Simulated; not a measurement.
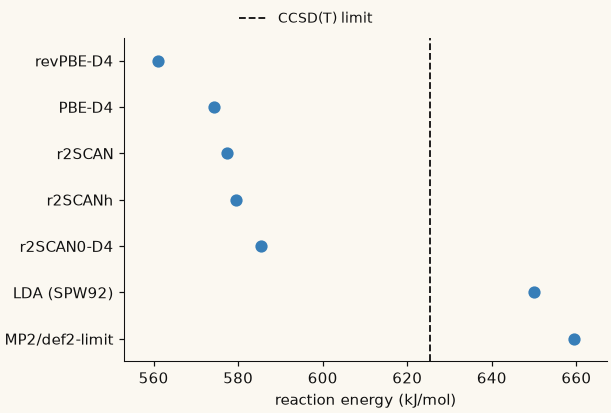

Electronic reaction energy of Si₂H₃O₃ClF₂ (O[SiH](Cl)O[Si](O)(F)F) → SiHO₂F₂ ([O][Si](O)(F)F) [doublet] + SiH₂OCl (O[SiH]Cl) [doublet] (SMILES in brackets) at several levels (functionals in def2-TZVPP unless a basis is named), isolated molecules at PBE0-D4 triple-zeta geometries, minima by their frequencies, no zero-point or thermal terms. The line is frozen-core CCSD(T) at the basis limit (MP2 extrapolated from triple and quadruple zeta, plus CCSD(T) less MP2 in a smaller set). No dispersion term is added to r2SCAN and r2SCANh. The limit lies 15.7 kJ/mol from CCSD(T)/def2-TZVPP, so the line itself is uncertain by a part of that.

**What do zero-point energy and temperature add?**

Zero-point change −13.9 kJ/mol; at 298.15 K and 1 bar the CCSD(T) limit plus thermal terms gives an enthalpy of reaction of 613.1 and a free energy of 560.2 kJ/mol (harmonic PBE0-D4 modes, ideal gas).

**Give the values.**

| level | kJ/mol | less CCSD(T) limit |
| --- | --- | --- |
| revPBE-D4 | 560.9 | −64.5 |
| PBE-D4 | 574.2 | −51.2 |
| r2SCAN | 577.4 | −48.0 |
| r2SCANh | 579.4 | −46.0 |
| r2SCAN0-D4 | 585.5 | −39.9 |
| LDA (SPW92) | 650.0 | 24.6 |
| MP2/def2-limit | 659.3 | 33.9 |
| CCSD(T) limit | 625.4 | 0.0 |

Caveats: one conformer of each flexible molecule.
